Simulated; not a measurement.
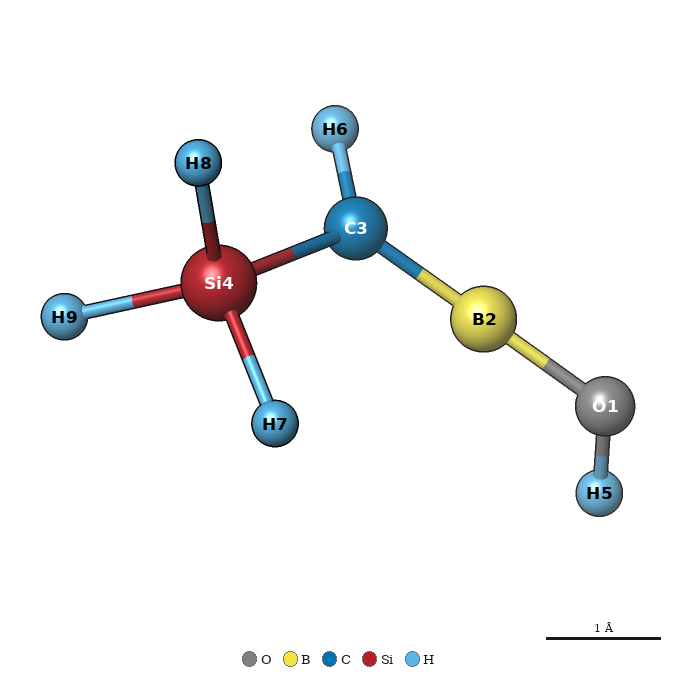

The view is orthographic, and the bar gives the scale. The computed structure is the end point of a PBE0-D4/def2-TZVP optimisation. No frequency run is at hand to confirm it as a minimum.

Give an XYZ file in the frame of the picture: x to the right, y up, z towards the viewer, origin at the mean of the atomic positions.

```xyz
9
CH5BOSi
O    2.25  -0.87  -0.72
B    1.19  -0.11  -0.66
C    0.07   0.69  -0.51
Si  -1.14   0.21   0.79
H    2.20  -1.63  -1.30
H   -0.12   1.56  -1.13
H   -0.64  -1.02   1.47
H   -1.32   1.26   1.83
H   -2.49  -0.09   0.24
```

Timing: the PBE0-D4/def2-TZVP run behind this (9 atoms in its input) needed 21 s of wall time on 2 threads of Arm Neoverse V2. The host was shared, and the program was a development build.
